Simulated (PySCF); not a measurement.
## NMR shielding calculation of GaH2S (charge +1)

GaH2S, charge +1, computed with GIAO PBE0/pcSseg-3 NMR shielding, non-relativistic, gas phase (PySCF 2.14.0).

The geometry comes from this level: PBE0-D3(BJ)/def2-TZVPD. Figures and captions count atoms from 1; the log counts them from 0 in places.

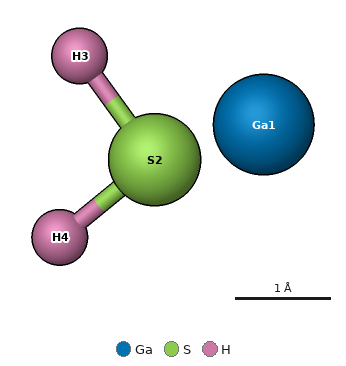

*The structure (ball-and-stick view, seen at a tilt; atoms are numbered from 1 in the order of the input). Sticks mark near contacts.*

Bond lengths as drawn: H–S 1.35 Å.

Input:
```
{"job": {"kind": "nmr", "xc": "PBE0", "basis": "pcSseg-3", "pop": true}, "charge": 1, "multiplicity": 1, "parts": [{"atoms": "0-0", "charge": 1, "multiplicity": 1}, {"atoms": "1-3", "charge": 0, "multiplicity": 1}]}
Ga     0.083319    -0.192057    -0.189390
S     -2.358754    -0.480970    -1.533771
H     -1.865462    -1.025444    -2.663434
H     -2.694205    -1.678519    -1.015323
```

The first line tells a small driver script what to run in PySCF; the rest is the geometry in Å.

Hardware: 1 CPU thread, shared host.

Launched with:
```bash
OMP_NUM_THREADS=1 python <driver script> task.json out
```

Output:
```
coarse grid: 18680 points
cycle   1  E = -2323.6302951532  dE = -4.367e-01  |g| = 9.671e-01  |ddm| = 1.228e+00
cycle   2  E = -2323.5902330551  dE =  4.006e-02  |g| = 1.301e+00  |ddm| = 7.723e-01
cycle   3  E = -2323.6870924726  dE = -9.686e-02  |g| = 7.296e-02  |ddm| = 3.470e-01
cycle   4  E = -2323.6873180240  dE = -2.256e-04  |g| = 1.991e-02  |ddm| = 3.204e-02
cycle   5  E = -2323.6874017027  dE = -8.368e-05  |g| = 4.509e-03  |ddm| = 1.349e-02
cycle   6  E = -2323.6874033389  dE = -1.636e-06  |g| = 9.508e-04  |ddm| = 2.438e-03
final grid: 35784 points
cycle   7  E = -2323.6873955345  dE = -3.860e-08  |g| = 9.883e-04  |ddm| = 2.375e-03
cycle   8  E = -2323.6873954847  dE =  4.979e-08  |g| = 1.114e-03  |ddm| = 1.536e-03
cycle   9  E = -2323.6873957479  dE = -2.632e-07  |g| = 1.228e-04  |ddm| = 7.987e-04
cycle  10  E = -2323.6873957487  dE = -8.213e-10  |g| = 1.140e-05  |ddm| = 3.265e-05
converged SCF energy = -2323.6873957487

GIAO shielding tensors (ppm)
atom      isotropic    diamagn.    paramagn.     s11        s22        s33       span
  0 Ga    2225.976    2635.372    -409.396   2007.864   2036.372   2633.692    625.828
  1 S      598.693    1054.955    -456.262    496.799    640.098    659.182    162.383
  2 H       28.191      27.015       1.176     23.406     24.001     37.166     13.760
  3 H       28.198      27.121       1.077     23.412     24.009     37.172     13.760

== part 1 alone, relaxed ==
coarse grid: 7416 points
cycle   1  E = -1924.3289507726  dE = -3.928e-01  |g| = 9.644e-01  |ddm| = 7.534e-01
cycle   2  E = -1924.2947236607  dE =  3.423e-02  |g| = 1.294e+00  |ddm| = 7.247e-01
cycle   3  E = -1924.3796555545  dE = -8.493e-02  |g| = 5.422e-02  |ddm| = 2.989e-01
cycle   4  E = -1924.3797662995  dE = -1.107e-04  |g| = 1.204e-02  |ddm| = 2.568e-02
cycle   5  E = -1924.3797743671  dE = -8.068e-06  |g| = 3.870e-04  |ddm| = 3.918e-03
final grid: 13296 points
cycle   6  E = -1924.3797536980  dE =  3.534e-09  |g| = 6.733e-04  |ddm| = 7.531e-04
cycle   7  E = -1924.3797536674  dE =  3.064e-08  |g| = 1.043e-03  |ddm| = 3.764e-04
cycle   8  E = -1924.3797537225  dE = -5.507e-08  |g| = 1.630e-05  |ddm| = 2.174e-04
cycle   9  E = -1924.3797537225  dE = -1.955e-11  |g| = 6.869e-07  |ddm| = 6.479e-06
converged SCF energy = -1924.3797537225

GIAO shielding tensors (ppm)
atom      isotropic    diamagn.    paramagn.     s11        s22        s33       span
  0 Ga    2633.024    2633.024       0.000   2633.024   2633.024   2633.024      0.000

== part 2 alone, relaxed ==
coarse grid: 2864 points
cycle   1  E = -399.2638720718  dE = -8.669e-02  |g| = 1.678e-01  |ddm| = 8.745e-01
cycle   2  E = -399.2659913097  dE = -2.119e-03  |g| = 1.600e-01  |ddm| = 3.692e-01
cycle   3  E = -399.2732996041  dE = -7.308e-03  |g| = 1.821e-02  |ddm| = 1.608e-01
cycle   4  E = -399.2733190930  dE = -1.949e-05  |g| = 1.557e-03  |ddm| = 8.162e-03
cycle   5  E = -399.2733196261  dE = -5.330e-07  |g| = 8.400e-04  |ddm| = 1.949e-03
final grid: 22496 points
cycle   6  E = -399.2757485218  dE = -1.569e-05  |g| = 4.467e-03  |ddm| = 1.893e-02
cycle   7  E = -399.2757491300  dE = -6.082e-07  |g| = 3.675e-03  |ddm| = 5.839e-03
cycle   8  E = -399.2757515103  dE = -2.380e-06  |g| = 2.513e-04  |ddm| = 2.812e-03
cycle   9  E = -399.2757515277  dE = -1.744e-08  |g| = 4.472e-05  |ddm| = 2.666e-04
cycle  10  E = -399.2757515281  dE = -3.619e-10  |g| = 9.044e-06  |ddm| = 2.093e-05
converged SCF energy = -399.2757515281

GIAO shielding tensors (ppm)
atom      isotropic    diamagn.    paramagn.     s11        s22        s33       span
  0 S      714.171    1055.776    -341.605    572.392    657.447    912.673    340.282
  1 H       30.492      29.534       0.958     24.073     26.475     40.929     16.855
  2 H       30.492      29.536       0.957     24.073     26.475     40.929     16.855
```

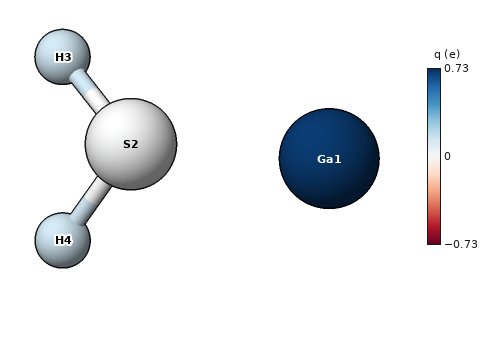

*IAO charges, as the colour of each atom (ball-and-stick view, seen at a tilt; atoms are numbered from 1 in the order of the input).*

By element: Ga +0.70, S 0.00 and H +0.15 e.

Results in brief:

```json
{"quantity": "outcome", "value": "converged"}
{"quantity": "total energy", "value": "−2323.687396 hartree"}
{"quantity": "HOMO", "value": "−13.06 eV"}
{"quantity": "LUMO", "value": "−7.26 eV"}
{"quantity": "isotropic shielding, Ga", "value": "2226.0 ppm"}
{"quantity": "isotropic shielding, S", "value": "598.7 ppm"}
{"quantity": "isotropic shielding, H", "value": "28.2 ppm"}
{"quantity": "wall time", "value": "37 s"}
{"quantity": "peak memory", "value": "0.91 GiB"}
```

Remarks:

Spin–orbit coupling is left out, which matters for the heavy atoms.

Hardware used: one thread of Arm Neoverse N1. The machine was shared with other jobs.
